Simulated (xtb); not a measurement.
# Frequency calculation of C$_{6}$H$_{12}$Ge (part 1 of 2)

System: C$_{6}$H$_{12}$Ge (Ge(vinyl)2Me2), SMILES C=[CH][Ge]([CH3])([CH3])[CH]=C.
Method: GFN2-xTB (xtb 6.7.1).

The geometry was optimised with GFN2-xTB.

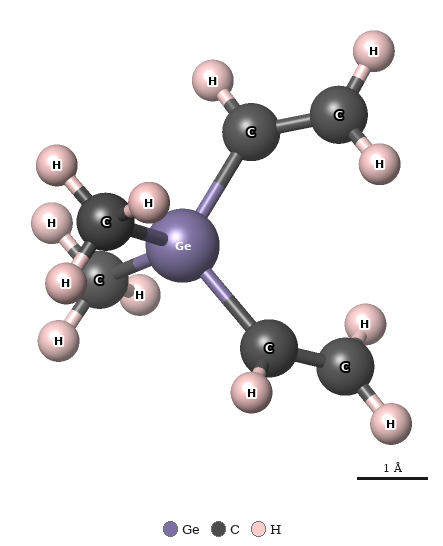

*The structure as given in the input (ball-and-stick view, seen on its broad side). Sticks mark near contacts.*

Bond lengths as drawn: C–C 1.32 Å, C–Ge 1.97 to 1.99 Å and C–H 1.08 to 1.09 Å.

Input (struc.tmol)
```
$coord
     -0.737522311919     -0.062171989500     -0.498131806451  ge
     -0.793684972343     -0.194490612746      3.223211364468  c
      1.077654117090     -1.031261340731      4.649803410470  c
     -2.514866423913      0.449187899824      4.126368171210  h
      2.823987823380     -1.687978963561      3.827678059952  h
      0.966405940134     -1.098346618155      6.687948624924  h
      2.763195333950     -0.057013037180     -1.771712728143  c
      4.637425704354      1.234142337471     -0.741774195699  c
      3.138173688860     -1.181475670377     -3.440473177016  h
      4.349374751177      2.377596718220      0.921732814547  h
      6.535844569153      1.215037206351     -1.494924542669  h
     -2.534973109879      3.052096663883     -1.594097369689  c
     -2.600149763918      3.166160532765     -3.642182543559  h
     -1.583760567788      4.727811304895     -0.888303559403  h
     -4.462815010439      3.057595766906     -0.888227970358  h
     -2.509046067449     -3.058654013536     -1.913668954625  c
     -4.451949085222     -3.132976942017     -1.256138749561  h
     -1.573631635760     -4.793724952122     -1.341818932052  h
     -2.529568493163     -2.981590982173     -3.965287916347  h
$end
```

File input.inp
```
$chrg 0
$spin 0
$hess
   step=0.1
$end
```

Run on 1 thread of Intel Xeon @ 2.50GHz (Skylake/Cascade Lake), 189 GiB of memory available, shared host.

Launch command:
```bash
xtb --hess --gfn2 --input input.inp -- struc.tmol | tee struc.out
```

What the program printed
```
* xtb version 6.7.1
   ID    Z sym.   atoms
    1   32 ge     1
    2    6 c      2, 3, 7, 8, 12, 16
    3    1 h      4-6, 9-11, 13-15, 17-19

           -------------------------------------------------
          |                Calculation Setup                |
           -------------------------------------------------

          program call               : xtb --hess --gfn2 --input input.inp -- struc.tmol
          coordinate file            : struc.tmol
          omp threads                :                     1

           -------------------------------------------------
          |                 G F N 2 - x T B                 |
           -------------------------------------------------

      * Hamiltonian:
        H0-scaling (s, p, d)           1.850000    2.230000    2.230000
        zeta-weighting                 0.500000
      * Dispersion:
        s8                             2.700000
        a1                             0.520000
        a2                             5.000000
        s9                             5.000000
      * Repulsion:
        kExp                           1.500000    1.000000
        rExp                           1.000000
      * Coulomb:
        alpha                          2.000000
        third order                    shell-resolved
        anisotropic                    true
        a3                             3.000000
        a5                             4.000000
        cn-shift                       1.200000
        cn-exp                         4.000000
        max-rad                        5.000000

          ...................................................
          :                      SETUP                      :
          :.................................................:
          :  # basis functions                  46          :
          :  # atomic orbitals                  45          :
          :  # shells                           27          :
          :  # electrons                        40          :
          :  max. iterations                   250          :
          :  Hamiltonian                  GFN2-xTB          :
          :  restarted?                      false          :
          :  GBSA solvation                  false          :
          :  PC potential                    false          :
          :  electronic temp.          300.0000000     K    :
          :  accuracy                    1.0000000          :
          :  -> integral cutoff          0.2500000E+02      :
          :  -> integral neglect         0.1000000E-07      :
          :  -> SCF convergence          0.1000000E-05 Eh   :
          :  -> wf. convergence          0.1000000E-03 e    :
          :  Broyden damping             0.4000000          :
          :  net charge                          0          :
          :  unpaired electrons                  0          :
          ...................................................

 iter      E             dE          RMSdq      gap      omega  full diag
   1    -20.7651230 -0.207651E+02  0.446E+00    4.89       0.0  T
   2    -20.4465445  0.318579E+00  0.444E+00    4.21       1.0  T
   3    -21.0951808 -0.648636E+00  0.191E+00    4.82       1.0  T
   4    -21.1247623 -0.295815E-01  0.696E-01    4.68       1.0  T
   5    -21.1241163  0.646004E-03  0.230E-01    4.65       1.0  T
   6    -21.1250609 -0.944597E-03  0.766E-02    4.67       1.0  T
   7    -21.1250804 -0.194611E-04  0.578E-02    4.67       1.0  T
   8    -21.1251018 -0.214228E-04  0.502E-03    4.67       4.6  T
   9    -21.1251018  0.346970E-07  0.311E-03    4.67       7.4  T
  10    -21.1251018 -0.220951E-07  0.162E-03    4.67      14.2  T
  11    -21.1251018 -0.332054E-07  0.380E-04    4.67      60.4  T
  12    -21.1251018 -0.854929E-09  0.150E-04    4.67     153.1  T

   *** convergence criteria satisfied after 12 iterations ***

         #    Occupation            Energy/Eh            Energy/eV
      -------------------------------------------------------------
         1        2.0000           -0.6322461             -17.2043
       ...           ...                  ...                  ...
        14        2.0000           -0.4531924             -12.3320
        15        2.0000           -0.4491588             -12.2222
        16        2.0000           -0.4202906             -11.4367
        17        2.0000           -0.4115256             -11.1982
        18        2.0000           -0.3951450             -10.7524
        19        2.0000           -0.3940124             -10.7216
        20        2.0000           -0.3875188             -10.5449 (HOMO)
        21                         -0.2159080              -5.8752 (LUMO)
        22                         -0.2132544              -5.8029
        23                         -0.0841022              -2.2885
        24                         -0.0302981              -0.8245
        25                         -0.0254588              -0.6928
       ...                                ...                  ...
        45                          1.0236096              27.8538
      -------------------------------------------------------------
                  HL-Gap            0.1716108 Eh            4.6698 eV
             Fermi-level           -0.3017134 Eh           -8.2100 eV

 SCC (total)                   0 d,  0 h,  0 min,  0.028 sec
 SCC setup                      ...        0 min,  0.000 sec (  0.716%)
 Dispersion                     ...        0 min,  0.000 sec (  0.782%)
 classical contributions        ...        0 min,  0.000 sec (  0.217%)
 integral evaluation            ...        0 min,  0.004 sec ( 13.878%)
 iterations                     ...        0 min,  0.013 sec ( 48.483%)
 molecular gradient             ...        0 min,  0.010 sec ( 34.916%)
 printout                       ...        0 min,  0.000 sec (  0.926%)

         :::::::::::::::::::::::::::::::::::::::::::::::::::::
         ::                     SUMMARY                     ::
         :::::::::::::::::::::::::::::::::::::::::::::::::::::
         :: total energy             -20.783655195459 Eh    ::
         :: gradient norm              0.000072528497 Eh/a0 ::
         :: HOMO-LUMO gap              4.669767702796 eV    ::
         ::.................................................::
         :: SCC energy               -21.124984507411 Eh    ::
         :: -> isotropic ES            0.002727884711 Eh    ::
         :: -> anisotropic ES          0.005717763165 Eh    ::
         :: -> anisotropic XC          0.016592452569 Eh    ::
         :: -> dispersion             -0.013163006001 Eh    ::
         :: repulsion energy           0.341329311952 Eh    ::
         :: add. restraining           0.000000000000 Eh    ::
         :: total charge              -0.000000000000 e     ::
         :::::::::::::::::::::::::::::::::::::::::::::::::::::

           -------------------------------------------------
          |                Numerical Hessian                |
           -------------------------------------------------
step length          :   0.10000
SCC accuracy         :   0.30000
Hessian scale factor :   1.00000
frozen atoms in %    :   0.00000    0
RMS gradient         :   0.00007
estimated CPU  time      0.05 min

writing file <hessian>.

 projected vibrational frequencies (cm⁻¹)
eigval :       -0.00    -0.00     0.00     0.00     0.00     0.00
eigval :      -83.69    54.08    92.40    98.59   110.25   116.64
eigval :      133.41   145.27   152.24   270.51   323.34   467.77
eigval :      483.64   510.82   558.89   568.72   579.80   730.21
eigval :      756.56   781.19   798.42   907.24   914.73   985.94
eigval :      996.94  1013.55  1025.23  1241.91  1255.00  1315.08
eigval :     1318.64  1404.03  1408.17  1460.59  1464.22  1466.83
eigval :     1469.77  1659.80  1662.08  3022.22  3025.87  3033.53
eigval :     3033.96  3038.83  3044.70  3046.94  3053.24  3071.83
eigval :     3080.44  3095.30  3101.68
           -------------------------------------------------
          |                Property Printout                |
           -------------------------------------------------

    * Orbital Energies and Occupations

         #    Occupation            Energy/Eh            Energy/eV
      -------------------------------------------------------------
         1        2.0000           -0.6322477             -17.2043
       ...           ...                  ...                  ...
         8        2.0000           -0.4903675             -13.3436
         9        2.0000           -0.4891701             -13.3110
        10        2.0000           -0.4711706             -12.8212
        11        2.0000           -0.4685173             -12.7490
        12        2.0000           -0.4639902             -12.6258
        13        2.0000           -0.4634008             -12.6098
        14        2.0000           -0.4531925             -12.3320
        15        2.0000           -0.4491590             -12.2222
        16        2.0000           -0.4202906             -11.4367
        17        2.0000           -0.4115256             -11.1982
        18        2.0000           -0.3951452             -10.7524
        19        2.0000           -0.3940124             -10.7216
        20        2.0000           -0.3875190             -10.5449 (HOMO)
        21                         -0.2159080              -5.8752 (LUMO)
        22                         -0.2132545              -5.8029
        23                         -0.0841026              -2.2885
        24                         -0.0302991              -0.8245
        25                         -0.0254599              -0.6928
        26                         -0.0093494              -0.2544
        27                          0.0999131               2.7188
        28                          0.1506665               4.0998
        29                          0.1665129               4.5310
        30                          0.1763322               4.7982
        31                          0.1916170               5.2142
       ...                                ...                  ...
        45                          1.0236081              27.8538
      -------------------------------------------------------------
                  HL-Gap            0.1716110 Eh            4.6698 eV
             Fermi-level           -0.3017135 Eh           -8.2100 eV

     #   Z          covCN         q      C6AA      α(0)
     1  32 ge       3.576     0.156   169.539    23.424
     2   6 c        2.793    -0.081    29.997     8.972
     3   6 c        2.849    -0.076    29.887     8.960
     4   1 h        0.925     0.035     2.519     2.482
     5   1 h        0.926     0.039     2.459     2.452
     6   1 h        0.926     0.033     2.546     2.495
     7   6 c        2.793    -0.080    29.993     8.971
     8   6 c        2.850    -0.075    29.873     8.958
     9   1 h        0.925     0.034     2.526     2.486
    10   1 h        0.926     0.039     2.468     2.457
    11   1 h        0.926     0.032     2.553     2.499
    12   6 c        3.658    -0.150    23.722     6.990
    13   1 h        0.925     0.040     2.446     2.446
    14   1 h        0.925     0.040     2.443     2.444
    15   1 h        0.925     0.042     2.426     2.436
    16   6 c        3.658    -0.150    23.727     6.991
    17   1 h        0.925     0.040     2.452     2.449
    18   1 h        0.925     0.040     2.447     2.446
    19   1 h        0.925     0.041     2.429     2.437

 Mol. C6AA /au·bohr⁶  :       4015.296766
 Mol. C8AA /au·bohr⁸  :     129257.475460
 Mol. α(0) /au        :        102.793864

Wiberg/Mayer (AO) data.
largest (>0.10) Wiberg bond orders for each atom

 ---------------------------------------------------------------------------
     #   Z sym  total        # sym  WBO       # sym  WBO       # sym  WBO
```
